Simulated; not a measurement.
# Br on Ni(111): change of the work function, part 2 of 4

How does Br on the fcc site change the work function of Ni(111) as the layer fills?

Plane-wave DFT, PBE, built-in PAW.

So far: The starting structure; The clean slab.

## 2. The clean slab (continued)

Site moment by atom:

| atom | site moment (μB) |
| --- | --- |
| Ni1 | 0.697 |
| Ni2 | 0.716 |
| Ni3 | 0.717 |
| Ni4 | 0.701 |

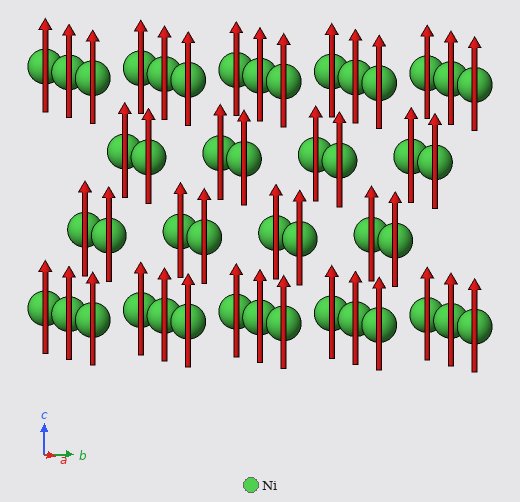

Site moment as arrows, the longest 0.717 μB. Up and down stand for the sign. Arrows give size and sign along the axis of quantisation, drawn up and down the page. 2×4×1 cells are drawn. Some periodic images of atoms are drawn too.

The relaxation took 3 steps and lowered the energy by 0.0021 eV; the largest force on the free atoms ends at 0.0025 eV/Å.

The work function of the upper face is 5.07 eV.

## 3. The covered slab, k-mesh 4×4×1, coverage 0.111 ML

System of this step: Br/Ni(111). The cell holds 37 atoms: 36 Ni and 1 Br. Cell: a = 7.467 Å, b = 7.467 Å, c = 26.125 Å, α = 90.0°, β = 90.0°, γ = 60.0°. Vacuum lies along c.

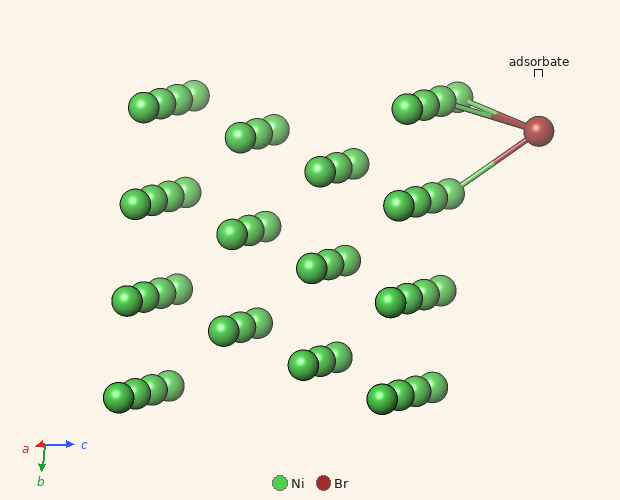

The cell of this step (nickel green, bromine red). Bonds to atoms that aren't drawn are left out. Some periodic images of atoms are drawn too.

The clean slab as it ended is repeated in the plane and the adsorbate is set on one face; the cell's size fixes the coverage, and the k-mesh shrinks with it to keep the sampling density about even. Adsorbate and upper layers relax, since the dipole depends on the height.

input.yaml

```yaml
crystal:
  lattice:
    - [7.4670476093, 0.0, 0.0]
    - [3.7335238046, 6.4666529209, 0.0]
    - [0.0, 0.0, 26.1247876544]
  atoms:
    - { symbol: Ni, position: [0.0, 0.0, 0.3445004078], spin: 0.7 }
    - { symbol: Ni, position: [0.1111111111, 0.1111111111, 0.4222913921], spin: 0.72 }
    - { symbol: Ni, position: [0.2222222222, 0.2222222222, 0.4998236711], spin: 0.72 }
    - { symbol: Ni, position: [0.0, 0.0, 0.5765775566], spin: 0.7 }
    - { symbol: Ni, position: [0.0, 0.3333333333, 0.3445004078], spin: 0.7 }
    - { symbol: Ni, position: [0.1111111111, 0.4444444444, 0.4222913921], spin: 0.72 }
    - { symbol: Ni, position: [0.2222222222, 0.5555555556, 0.4998236711], spin: 0.72 }
    - { symbol: Ni, position: [0.0, 0.3333333333, 0.5765775566], spin: 0.7 }
    - { symbol: Ni, position: [0.0, 0.6666666667, 0.3445004078], spin: 0.7 }
    - { symbol: Ni, position: [0.1111111111, 0.7777777778, 0.4222913921], spin: 0.72 }
    - { symbol: Ni, position: [0.2222222222, 0.8888888889, 0.4998236711], spin: 0.72 }
    - { symbol: Ni, position: [0.0, 0.6666666667, 0.5765775566], spin: 0.7 }
    - { symbol: Ni, position: [0.3333333333, 0.0, 0.3445004078], spin: 0.7 }
    - { symbol: Ni, position: [0.4444444444, 0.1111111111, 0.4222913921], spin: 0.72 }
    - { symbol: Ni, position: [0.5555555556, 0.2222222222, 0.4998236711], spin: 0.72 }
    - { symbol: Ni, position: [0.3333333333, 0.0, 0.5765775566], spin: 0.7 }
    - { symbol: Ni, position: [0.3333333333, 0.3333333333, 0.3445004078], spin: 0.7 }
    - { symbol: Ni, position: [0.4444444444, 0.4444444444, 0.4222913921], spin: 0.72 }
    - { symbol: Ni, position: [0.5555555556, 0.5555555556, 0.4998236711], spin: 0.72 }
    - { symbol: Ni, position: [0.3333333333, 0.3333333333, 0.5765775566], spin: 0.7 }
    - { symbol: Ni, position: [0.3333333333, 0.6666666667, 0.3445004078], spin: 0.7 }
    - { symbol: Ni, position: [0.4444444444, 0.7777777778, 0.4222913921], spin: 0.72 }
    - { symbol: Ni, position: [0.5555555556, 0.8888888889, 0.4998236711], spin: 0.72 }
    - { symbol: Ni, position: [0.3333333333, 0.6666666667, 0.5765775566], spin: 0.7 }
    - { symbol: Ni, position: [0.6666666667, 0.0, 0.3445004078], spin: 0.7 }
    - { symbol: Ni, position: [0.7777777778, 0.1111111111, 0.4222913921], spin: 0.72 }
    - { symbol: Ni, position: [0.8888888889, 0.2222222222, 0.4998236711], spin: 0.72 }
    - { symbol: Ni, position: [0.6666666667, 0.0, 0.5765775566], spin: 0.7 }
    - { symbol: Ni, position: [0.6666666667, 0.3333333333, 0.3445004078], spin: 0.7 }
    - { symbol: Ni, position: [0.7777777778, 0.4444444444, 0.4222913921], spin: 0.72 }
    - { symbol: Ni, position: [0.8888888889, 0.5555555556, 0.4998236711], spin: 0.72 }
    - { symbol: Ni, position: [0.6666666667, 0.3333333333, 0.5765775566], spin: 0.7 }
    - { symbol: Ni, position: [0.6666666667, 0.6666666667, 0.3445004078], spin: 0.7 }
    - { symbol: Ni, position: [0.7777777778, 0.7777777778, 0.4222913921], spin: 0.72 }
    - { symbol: Ni, position: [0.8888888889, 0.8888888889, 0.4998236711], spin: 0.72 }
    - { symbol: Ni, position: [0.6666666667, 0.6666666667, 0.5765775566], spin: 0.7 }
    - { symbol: Br, position: [0.1111111111, 0.1111111111, 0.6554995922] }
magnetization:
  spin_polarized: true
kpoints:
  mp_grid: { grid: [4, 4, 1] }
hamiltonian:
  xc: pbe
scf:
  occupations: { method: fermi_dirac, width: 0.1 }
  convergence: { dr2_threshold: 1.0e-08 }
efield:
  axis: 3
  dipole_correction: true
  ramp_position: 0.97
  ramp_width: 0.06
relax:
  f_tol: 0.02
  max_steps: 60
  constraints:
    - { sites: [0, 1, 4, 5, 8, 9, 12, 13, 16, 17, 20, 21, 24, 25, 28, 29, 32, 33] }
output:
  write_potential: true
  write_density: true
  volumetric_format: npy
```

On the command line:

```console
$ dft run input.yaml --threads 4 --pin off --max-ram 16384MiB --backend cpu --events-out ev --progress --plain --runs-dir out
```

Numbers of over 12 decimals in the logs are rounded to 6 here.

Output:

```text
[...]
Crystal: 37 atoms, lattice volume = 1261.483 Å³
Basis set: ecut = 420 eV, 24675 PW (Γ), exchange–correlation on 100×100×360 points (8 copies of the dense FFT grid, shifted against one another)
Bands: 409, of which v1, the nominal top of the filled ones, is band 328 counted from 1 (327 counted from 0)
Symmetry: 6 space group operations
k-points: 4 of 16 (time reversal used)
[...]
Starting moments: Σ|m| = 25.56 μB on 36 of 37 sites
[...]
SCF iter   1: F=—  HF=-212970.309898 eV  |F-HF|=—  |Δ(HF+E_count)|=         —  Δρ=2.77e-2 (↑1.12e-2 ↓2.77e-2)  dr2=3.33e1  dr2_m=2.31e0  M=26.947 μB ∫|m|=28.464 μB  β_m=1.00  ethr=3.10e-3  p=-0.000 e·Å  D=-3.45e-7 V/Å  ΔV_dip=0.00 eV  dr2_dipole=1.04e0  V_vac-E_F(+/−)=7.20/7.20 eV  ⟨swp⟩=9.0  Hψ=16226  notcnv=0  defer=303
[...]
SCF iter  18: F=-213004.121304 eV  HF=-213004.121304 eV  |F-HF|=2.27e-9  |Δ(HF+E_count)|=   3.29e-9  Δρ=5.73e-7 (↑2.52e-7 ↓5.73e-7)  dr2=6.84e-9  dr2_m=4.28e-10  M=24.028 μB ∫|m|=27.634 μB  ethr=1.02e-12  p=0.030 e·Å  D=4.30e-3 V/Å  ΔV_dip=-0.11 eV  dr2_dipole=1.30e-10  V_vac-E_F(+/−)=4.97/5.08 eV  ⟨swp⟩=6.8  Hψ=21378  notcnv=0
SCF 1 converged in 18 iterations: F = -213004.121304 eV  dr2 = 6.84e-9
[...]
relax step   1: F+E_penalty+E_count = -213004.12130358 eV  Δ(F+E_penalty+E_count) = +0.000e0 eV  max|allowed force component| = 5.439e-1 eV/Å  Δτ_max = 0.0000 Å  (18 SCF iters, accepted)
[...]
SCF iter  14: F=-213004.171081 eV  HF=-213004.171081 eV  |F-HF|=3.67e-9  |Δ(HF+E_count)|=   8.56e-9  Δρ=2.51e-7 (↑7.48e-8 ↓2.51e-7)  dr2=1.21e-9  dr2_m=1.50e-10  M=23.986 μB ∫|m|=27.587 μB  ethr=1.00e-12  p=0.045 e·Å  D=6.45e-3 V/Å  ΔV_dip=-0.17 eV  dr2_dipole=1.63e-10  V_vac-E_F(+/−)=4.91/5.08 eV  ⟨swp⟩=6.8  Hψ=18770  notcnv=0
SCF 2 converged in 14 iterations: F = -213004.171081 eV  dr2 = 1.21e-9
relax step   2: F+E_penalty+E_count = -213004.17108142 eV  Δ(F+E_penalty+E_count) = -4.978e-2 eV  max|allowed force component| = 3.367e-1 eV/Å  Δτ_max = 0.0415 Å  (14 SCF iters, accepted)
SCF iter   1: F=—  HF=-213004.224308 eV  |F-HF|=—  |Δ(HF+E_count)|=         —  Δρ=1.55e-3 (↑1.11e-3 ↓1.55e-3)  dr2=7.51e-2  dr2_m=7.20e-3  M=23.950 μB ∫|m|=27.543 μB  β_m=1.00  ethr=1.23e-4  p=0.045 e·Å  D=6.45e-3 V/Å  ΔV_dip=-0.17 eV  dr2_dipole=8.40e-3  V_vac-E_F(+/−)=4.90/5.07 eV  ⟨swp⟩=4.8  Hψ=8179  notcnv=0  defer=388
[...]
SCF iter  15: F=-213004.213977 eV  HF=-213004.213977 eV  |F-HF|=2.62e-10  |Δ(HF+E_count)|=   1.54e-9  Δρ=3.68e-7 (↑1.48e-7 ↓3.68e-7)  dr2=3.38e-9  dr2_m=2.22e-10  M=23.924 μB ∫|m|=27.517 μB  ethr=1.28e-12  p=0.063 e·Å  D=9.09e-3 V/Å  ΔV_dip=-0.24 eV  dr2_dipole=2.84e-10  V_vac-E_F(+/−)=4.84/5.08 eV  ⟨swp⟩=6.8  Hψ=20553  notcnv=0
SCF 3 converged in 15 iterations: F = -213004.213977 eV  dr2 = 3.38e-9
relax step   3: F+E_penalty+E_count = -213004.21397657 eV  Δ(F+E_penalty+E_count) = -4.290e-2 eV  max|allowed force component| = 2.462e-2 eV/Å  Δτ_max = 0.0569 Å  (15 SCF iters, accepted)
SCF iter   1: F=—  HF=-213004.214452 eV  |F-HF|=—  |Δ(HF+E_count)|=         —  Δρ=7.93e-5 (↑7.38e-5 ↓7.93e-5)  dr2=2.15e-4  dr2_m=2.40e-5  M=23.923 μB ∫|m|=27.516 μB  β_m=1.00  ethr=2.80e-7  p=0.063 e·Å  D=9.09e-3 V/Å  ΔV_dip=-0.24 eV  dr2_dipole=1.03e-5  V_vac-E_F(+/−)=4.84/5.08 eV  ⟨swp⟩=3.2  Hψ=6075  notcnv=0  defer=388
[...]
SCF iter  10: F=-213004.214085 eV  HF=-213004.214085 eV  |F-HF|=1.37e-9  |Δ(HF+E_count)|=   2.53e-9  Δρ=4.03e-7 (↑1.72e-7 ↓4.03e-7)  dr2=3.22e-9  dr2_m=2.16e-10  M=23.922 μB ∫|m|=27.515 μB  ethr=1.21e-12  p=0.064 e·Å  D=9.13e-3 V/Å  ΔV_dip=-0.24 eV  dr2_dipole=8.53e-11  V_vac-E_F(+/−)=4.84/5.08 eV  ⟨swp⟩=6.8  Hψ=19546  notcnv=0
SCF 4 converged in 10 iterations: F = -213004.214085 eV  dr2 = 3.22e-9
relax step   4: F+E_penalty+E_count = -213004.21408522 eV  Δ(F+E_penalty+E_count) = -1.086e-4 eV  max|allowed force component| = 5.063e-3 eV/Å  Δτ_max = 0.0024 Å  (10 SCF iters, accepted)
NSCF: frozen V_eff on 4 k-points
[...]
SCF converged after 10 iterations
Magnetization: 23.9225 μB (339.4612 up, 315.5388 down)
Absolute magnetization: 27.5429 μB (∫|ρ↑−ρ↓|, with the PAW one-centre terms)
[...]
Per-site moments (μB) at R_I (Å): [(0.695832, 1.026719), (0.717193, 1.023796), (0.725510, 1.017157), (0.628851, 1.000185), (0.695832, 1.026719), (0.721072, 1.020777), (0.710832, 1.011862), (0.628851, 1.000185), (0.707523, 1.026719), (0.721072, 1.020777), (0.725510, 1.017157), (0.739976, 1.010574), (0.695832, 1.026719), (0.721072, 1.020777), (0.710832, 1.011862), (0.628851, 1.000185), (0.697084, 1.026719), (0.717353,  [...]
Free energy (F): -213004.214085 eV
[...]
Internal energy: -213002.093587 eV  (E = F + TS)
E sigma→0 (E₀):  -213003.153836 eV
Entropy (-TS):   -2.120498 eV (-57.311 meV/atom)
Fermi energy:    2.490189 eV
Dipole field:    D = 0.009125 V/Å  (p = 0.063615 e·Å, saw-weighted, corrected)
Work function:   Φ+ = 4.8424 eV   Φ− = 5.0808 eV
[...]
--- Forces (eV/Å), atoms counted from 1 ---
  atom   1  Ni     0.00423839     0.00244703     0.13811474
  atom   2  Ni     0.00000000    -0.00000000    -0.14490289
  atom   3  Ni     0.00018074     0.00010435    -0.00142459
  atom   4  Ni    -0.00148949    -0.00085996     0.00018828
  atom   5  Ni     0.00000000    -0.00489407     0.13811474
  atom   6  Ni    -0.02891493     0.01238356    -0.13505288
  atom   7  Ni     0.00221348    -0.00127795    -0.00004897
  atom   8  Ni    -0.00000000     0.00171992     0.00018828
  atom   9  Ni     0.01453885    -0.00839401     0.15254043
  atom  10  Ni    -0.02518194     0.01884929    -0.13505288
  atom  11  Ni     0.00000000    -0.00020871    -0.00142459
  atom  12  Ni     0.00132086    -0.00076260     0.00062558
  atom  13  Ni    -0.00423839     0.00244703     0.13811474
  atom  14  Ni    -0.00373299    -0.03123285    -0.13505288
  atom  15  Ni    -0.00000000     0.00255591    -0.00004897
  atom  16  Ni     0.00148949    -0.00085996     0.00018828
  atom  17  Ni     0.00063843     0.00036860     0.13923852
  atom  18  Ni     0.00000000     0.00000000    -0.20241182
  atom  19  Ni    -0.00221348    -0.00127795    -0.00004897
  atom  20  Ni     0.00357604     0.00206463    -0.00014156
  atom  21  Ni     0.00000000    -0.00073720     0.13923852
  atom  22  Ni     0.02518194     0.01884929    -0.13505288
  atom  23  Ni     0.00047320    -0.00027320    -0.00112181
  atom  24  Ni     0.00000000    -0.00412925    -0.00014156
  atom  25  Ni    -0.00000000     0.01678802     0.15254043
  atom  26  Ni     0.00373299    -0.03123285    -0.13505288
  atom  27  Ni    -0.00018074     0.00010435    -0.00142459
  atom  28  Ni    -0.00000000     0.00152520     0.00062558
  atom  29  Ni    -0.00063843     0.00036860     0.13923852
  atom  30  Ni     0.02891493     0.01238356    -0.13505288
  atom  31  Ni    -0.00000000     0.00054641    -0.00112181
  atom  32  Ni    -0.00357604     0.00206463    -0.00014156
  atom  33  Ni    -0.01453885    -0.00839401     0.15254043
  atom  34  Ni     0.00000000     0.00000000    -0.13132391
  atom  35  Ni    -0.00047320    -0.00027320    -0.00112181
  atom  36  Ni    -0.00132086    -0.00076260     0.00062558
  atom  37  Br     0.00000000     0.00000000     0.00506307
  max |Σ_I F_I| component: 1.90e-5 eV/Å
--- Band table (eV; the first three rows and the last of 8) ---
  k-point 0 ↑: bands = [... 324 lower, 1.7008, 1.7023, 1.7187, 1.7227, 1.7279, 1.7279, 1.7306, 1.7306, ... 77 higher]
  k-point 1 ↑: bands = [... 324 lower, 1.7988, 1.8068, 1.8093, 1.8460, 1.8471, 1.8548, 1.8637, 1.8649, ... 77 higher]
  k-point 2 ↑: bands = [... 324 lower, 1.8551, 1.8614, 1.8687, 1.8714, 1.8833, 1.9231, 1.9287, 1.9354, ... 77 higher]
  k-point 3 ↓: bands = [... 324 lower, 2.6512, 2.6970, 2.7050, 2.7096, 2.7241, 2.7335, 2.7639, 2.7861, ... 77 higher]
--- Relaxed structure (4 steps of the walk, 4 accepted, 0 SCFs on fresh bases) ---
  F+E_penalty+E_count = -213004.21408522 eV   max|allowed force component| = 5.063e-3 eV/Å
  atoms:
    - { symbol: Ni, position: [1.1111113280699718e-11, 1.1111113280699722e-11, 0.3445004078] }
    - { symbol: Ni, position: [0.111111, 0.111111, 0.4222913921] }
    - { symbol: Ni, position: [0.221701, 0.221701, 0.499933] }
    - { symbol: Ni, position: [-0.00356575, -0.00356575, 0.578314] }
    - { symbol: Ni, position: [1.1111084274872951e-11, 0.333333, 0.3445004078] }
    - { symbol: Ni, position: [0.111111, 0.444444, 0.4222913921] }
    - { symbol: Ni, position: [0.221897, 0.555718, 0.499435] }
    - { symbol: Ni, position: [-0.00356575, 0.340465, 0.578314] }
    - { symbol: Ni, position: [-2.2222224060897133e-11, 0.666667, 0.3445004078] }
    - { symbol: Ni, position: [0.111111, 0.777778, 0.4222913921] }
    - { symbol: Ni, position: [0.221701, 0.889932, 0.499933] }
    - { symbol: Ni, position: [-0.000333286, 0.666833, 0.576055] }
    - { symbol: Ni, position: [0.333333, 1.1111113280699722e-11, 0.3445004078] }
    - { symbol: Ni, position: [0.444444, 0.111111, 0.4222913921] }
    - { symbol: Ni, position: [0.555718, 0.221897, 0.499435] }
    - { symbol: Ni, position: [0.340465, -0.00356575, 0.578314] }
    - { symbol: Ni, position: [0.333333, 0.333333, 0.3445004078] }
    - { symbol: Ni, position: [0.444444, 0.444444, 0.4222913921] }
    - { symbol: Ni, position: [0.555718, 0.555718, 0.499435] }
    - { symbol: Ni, position: [0.335095, 0.335095, 0.575811] }
    - { symbol: Ni, position: [0.333333, 0.666667, 0.3445004078] }
    - { symbol: Ni, position: [0.444444, 0.777778, 0.4222913921] }
    - { symbol: Ni, position: [0.553426, 0.889954, 0.500260] }
    - { symbol: Ni, position: [0.335095, 0.663144, 0.575811] }
    - { symbol: Ni, position: [0.666667, -2.2222204306928902e-11, 0.3445004078] }
    - { symbol: Ni, position: [0.777778, 0.111111, 0.4222913921] }
    - { symbol: Ni, position: [0.889932, 0.221701, 0.499933] }
    - { symbol: Ni, position: [0.666833, -0.000333286, 0.576055] }
    - { symbol: Ni, position: [0.666667, 0.333333, 0.3445004078] }
    - { symbol: Ni, position: [0.777778, 0.444444, 0.4222913921] }
    - { symbol: Ni, position: [0.889954, 0.553426, 0.500260] }
    - { symbol: Ni, position: [0.663144, 0.335095, 0.575811] }
    - { symbol: Ni, position: [0.666667, 0.666667, 0.3445004078] }
    - { symbol: Ni, position: [0.777778, 0.777778, 0.4222913921] }
    - { symbol: Ni, position: [0.889954, 0.889954, 0.500260] }
    - { symbol: Ni, position: [0.666833, 0.666833, 0.576055] }
    - { symbol: Br, position: [0.111111, 0.111111, 0.651737] }
```

Wall time 24 min (4 threads of Arm Neoverse V1, shared host); peak memory 9.9 GiB; 1.5 h of CPU time.

Relaxation path:

| step | energy less that of the first step (eV) | largest force component (eV/Å) |
| --- | --- | --- |
| 1 | 0.0000 | 0.5439 |
| 2 | -0.0498 | 0.3367 |
| 3 | -0.0927 | 0.0246 |
| 4 | -0.0928 | 0.0051 |

Forces are held to the 6 operations that the run works with; a distortion that breaks them can't arise in this run.

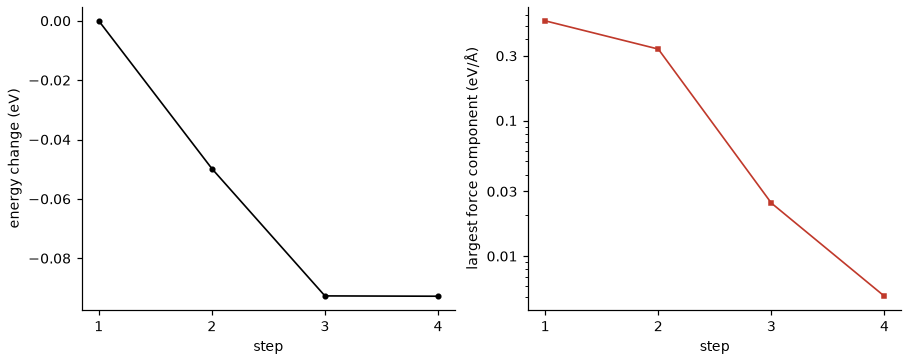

Energy and largest force along the relaxation.

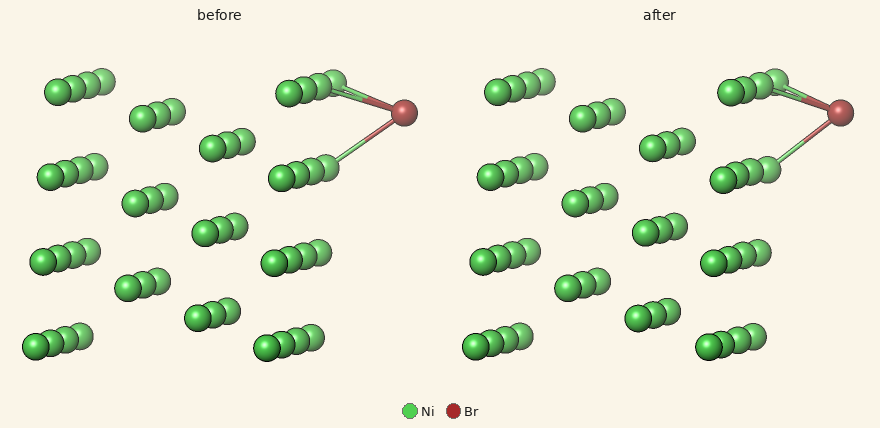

The structure before and after the relaxation, drawn at the same scale. Bonds to atoms that aren't drawn are left out.

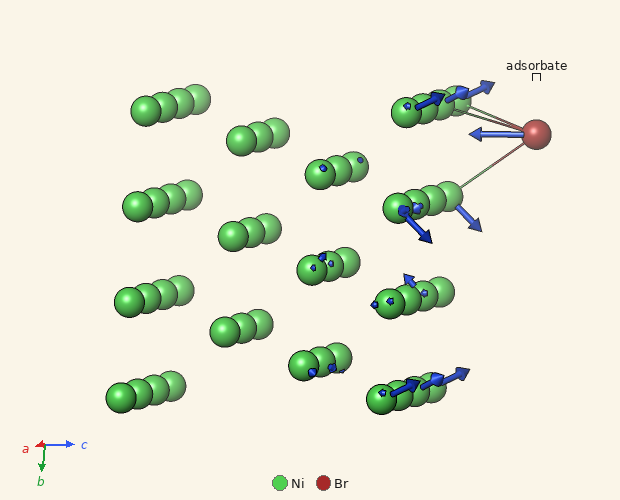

Displacements in the relaxation, exaggerated; the longest in the cell stands for 0.10 Å. Bonds to atoms that aren't drawn are left out. Some periodic images of atoms are drawn too.

The atoms that moved most (Å):

| atom | dx | dy | dz | length |
| --- | --- | --- | --- | --- |
| Br37 | 0.000 | 0.000 | -0.098 | 0.098 |
| Ni8 | 0.000 | 0.046 | 0.045 | 0.065 |
| Ni16 | 0.040 | -0.023 | 0.045 | 0.065 |
| Ni4 | -0.040 | -0.023 | 0.045 | 0.065 |
| Ni32 | -0.020 | 0.011 | -0.020 | 0.030 |
| Ni24 | 0.000 | -0.023 | -0.020 | 0.030 |
| Ni20 | 0.020 | 0.011 | -0.020 | 0.030 |
| Ni35 | 0.012 | 0.007 | 0.011 | 0.018 |

Final coordinates:

```xyz
37
Lattice="7.4670 0.0000 0.0000 3.7335 6.4667 0.0000 0.0000 0.0000 26.1248" Properties=species:S:1:pos:R:3
Ni    0.0000    0.0000    9.0000
Ni    1.2445    0.7185   11.0323
Ni    2.4832    1.4337   13.0606
Ni   -0.0399   -0.0231   15.1083
Ni    1.2445    2.1556    9.0000
Ni    2.4890    2.8741   11.0323
Ni    3.7317    3.5936   13.0476
Ni    1.2445    2.2017   15.1083
Ni    2.4890    4.3111    9.0000
Ni    3.7335    5.0296   11.0323
Ni    4.9780    5.7549   13.0606
Ni    2.4871    4.3122   15.0493
Ni    2.4890    0.0000    9.0000
Ni    3.7335    0.7185   11.0323
Ni    4.9780    1.4349   13.0476
Ni    2.5290   -0.0231   15.1083
Ni    3.7335    2.1556    9.0000
Ni    4.9780    2.8741   11.0323
Ni    6.2244    3.5936   13.0476
Ni    3.7533    2.1669   15.0429
Ni    4.9780    4.3111    9.0000
Ni    6.2225    5.0296   11.0323
Ni    7.4551    5.7550   13.0692
Ni    4.9780    4.2883   15.0429
Ni    4.9780    0.0000    9.0000
Ni    6.2225    0.7185   11.0323
Ni    7.4729    1.4337   13.0606
Ni    4.9780   -0.0022   15.0493
Ni    6.2225    2.1556    9.0000
Ni    7.4670    2.8741   11.0323
Ni    8.7116    3.5788   13.0692
Ni    6.2028    2.1669   15.0429
Ni    7.4670    4.3111    9.0000
Ni    8.7116    5.0296   11.0323
Ni    9.9680    5.7550   13.0692
Ni    7.4689    4.3122   15.0493
Br    1.2445    0.7185   17.0265
```

Numbers from this step:

* energy at zero smearing: -213003.1538 eV
* total moment: 23.92 μB
* work function, upper face: 4.842 eV
* work function, lower face: 5.081 eV
* dipole along the normal: 0.06361 e·Å
* step between the vacuum levels: -0.2384 eV

(Part 2 of 4 ends here.)

[Logs are printed without paths, hosts, clocks, repeated set-up lines and the standing remarks that a program may print on its own settings, such as how far it seeks lower states.]

[Hosts, paths, dates, database ids (printed as entryN), source tags and the programs' standing remarks are cut or masked in the printed files.]

[Maps of the electrostatic potential energy from the program leave out the sawtooth potential of an applied field or a dipole correction, so their vacuum need not be flat; planar profiles and work functions include it.]
